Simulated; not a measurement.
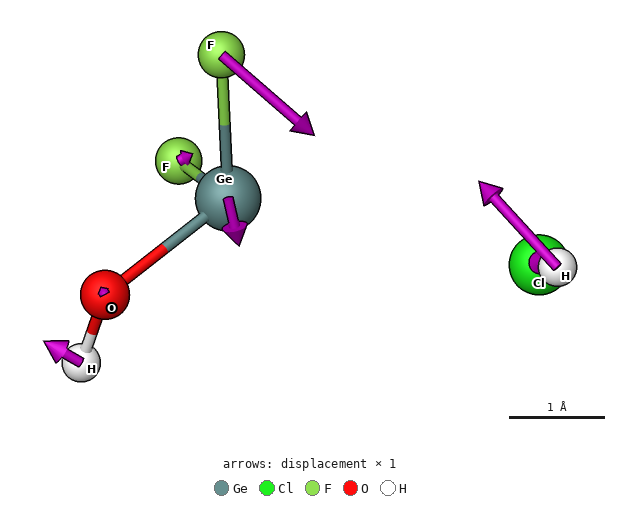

A relaxation of GeH2OClF2 (multiplicity 2). The starting structure is drawn; purple arrows show the displacements, at their true length. The two geometries are superimposed by the best rigid fit.

Style: ball-and-stick. Shown face on.

The run was meant to prepare an end point of a later path (reaction) calculation, from a guessed geometry; whether the relaxed structure still is that end point isn't judged here.

Theory: UKS PBE/def2-SVP.

Input file:
```yaml
crystal:
  periodic: [false, false, false]
  atoms:
    - { symbol: Ge, position_ang: [-0.10552, 0.103002, 0.039208] }
    - { symbol: Cl, position_ang: [-0.305377, -0.735612, 3.348383] }
    - { symbol: F, position_ang: [1.593867, 0.153989, -0.424902] }
    - { symbol: O, position_ang: [-0.851493, 1.465891, -0.884396] }
    - { symbol: H, position_ang: [-1.819156, 1.327198, -0.944225] }
    - { symbol: F, position_ang: [-0.746307, -1.402335, -0.634679] }
    - { symbol: H, position_ang: [0.401686, 0.374868, 3.590611] }
magnetization:
  spin_polarized: true
  initial_magnetization: 1
basis:
  gaussian: { orbitals: def2-SVP }
hamiltonian:
  xc: pbe
relax:
  f_tol: 0.03
  max_steps: 50
```

Run as
```bash
dft run input.yaml --threads 4 --pin off --max-ram 5120MiB --backend cpu --events-out ev --progress --plain --runs-dir out
```

### What happened in the run?

F3 moves most after the best rigid fit: 1.31 Å. Largest moves by element: F 1.31 Å, H 1.26 Å, Ge 0.57 Å, Cl 0.33 Å, O 0.10 Å. Some distances before and after: Ge1–Cl2 3.420 → 3.191 Å, Ge1–F3 1.762 → 1.789 Å, Cl2–H7 1.339 → 1.315 Å, Ge1–O4 1.807 → 1.803 Å. Bond angles that change, for instance: F3–Ge1–O4 104.0° → 100.5°, F3–Ge1–F6 105.9° → 103.5°. The energy falls by 20.1 kJ/mol in 15 accepted moves (16 points after the start). Largest force component: 0.91 eV/Å at the start, 0.019 eV/Å at the end. The line search rejected the trial step at point 1 of the run, counted from 0. The run took 13 s on 4 threads of AMD EPYC 9R45 96-Core Processor (Zen 5), on a shared host, peak memory 0.19 GiB.

Limits of the set-up: the start holds two separate molecules, 3.4 Å apart at their closest, whose relative position is a soft coordinate and is computed without a dispersion correction.
